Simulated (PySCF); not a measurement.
## Electronic structure of C$_{5}$H$_{10}$F$_{2}$Si in real space

| atom | x (Å) | y (Å) | z (Å) |
| --- | --- | --- | --- |
| F | -1.8621 | 0.7807 | 1.6511 |
| C | -2.0569 | -0.1943 | 0.7235 |
| F | -3.1127 | 0.2208 | -0.0265 |
| C | -0.8332 | -0.3920 | -0.1350 |
| C | 0.3451 | -0.9363 | 0.6774 |
| C | 1.6181 | -0.6797 | -0.1241 |
| C | 1.6395 | 0.7995 | -0.5215 |
| Si | -0.1730 | 1.2283 | -0.9325 |
| H | -2.3794 | -1.0969 | 1.2700 |
| H | -1.1122 | -1.1152 | -0.9055 |
| H | 0.4030 | -0.3958 | 1.6250 |
| H | 0.2247 | -1.9989 | 0.9008 |
| H | 1.6031 | -1.2992 | -1.0234 |
| H | 2.5026 | -0.9511 | 0.4549 |
| H | 2.3340 | 0.9723 | -1.3407 |
| H | 1.9912 | 1.3974 | 0.3200 |
| H | -0.6605 | 2.4281 | -0.2602 |
| H | -0.4802 | 1.2389 | -2.3647 |

Geometry: GFN2-xTB.

All numbers below come from B3LYP/pcSseg-1, SCF density, in a tetrahydrofuran solvent model, non-relativistic in PySCF.

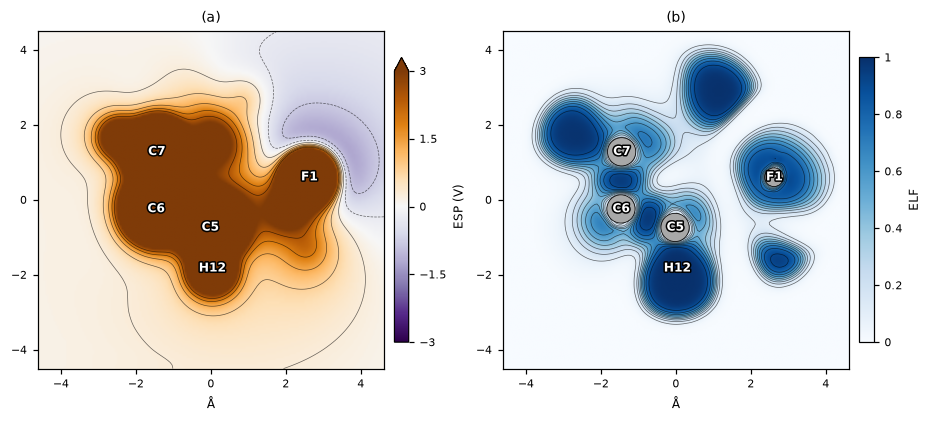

Figure 1. (a) molecular electrostatic potential; (b) electron localisation function on the plane of atoms C6, C5 and H12. Grey discs cover the atomic cores in the ELF map.

Read the bonding off the picture.

- The plane passes through F, C and H nuclei.
- C–C (1.53 Å): the ELF peaks at about 0.95 between the atoms: localised, covalent bonding.
- C–H (1.09 Å): the ELF climbs to about 1 towards the hydrogen, as it does in any bond to H: a covalent bond by its length.
- The ELF also peaks beside F1, away from the bonds: lone-pair regions.
- In this plane, outside the dense part of the molecule, the potential is most negative (−1.2 V) near F1.

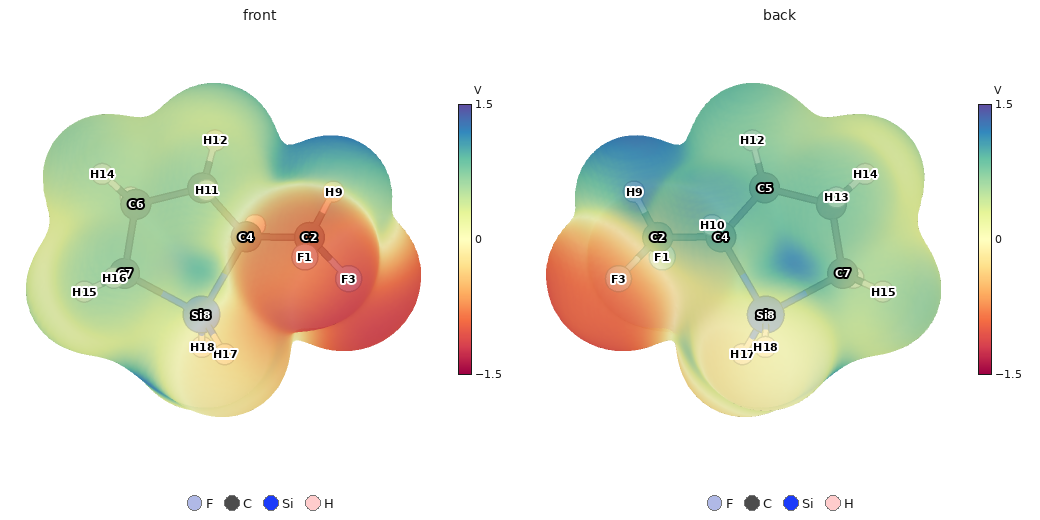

Figure 2. The molecular electrostatic potential painted on the density surface at 0.002 e/bohr³, seen from the front and from behind; the colour scale runs from red (negative) to blue (positive).

Where is the surface potential most negative and most positive?

The most negative region (about −1.2 V) lies over F1 and F3, the most positive (about +1.2 V) over Si8 and H9.

How polar is the molecule by this calculation?

Its dipole moment is 2.97 D.

Time and hardware: the B3LYP/pcSseg-1 NMR shielding run behind this (18 atoms in its input) took 45 s of wall time on one thread of Arm Neoverse V1, with a peak memory of 0.96 GiB. The host was shared, so the time is rough.
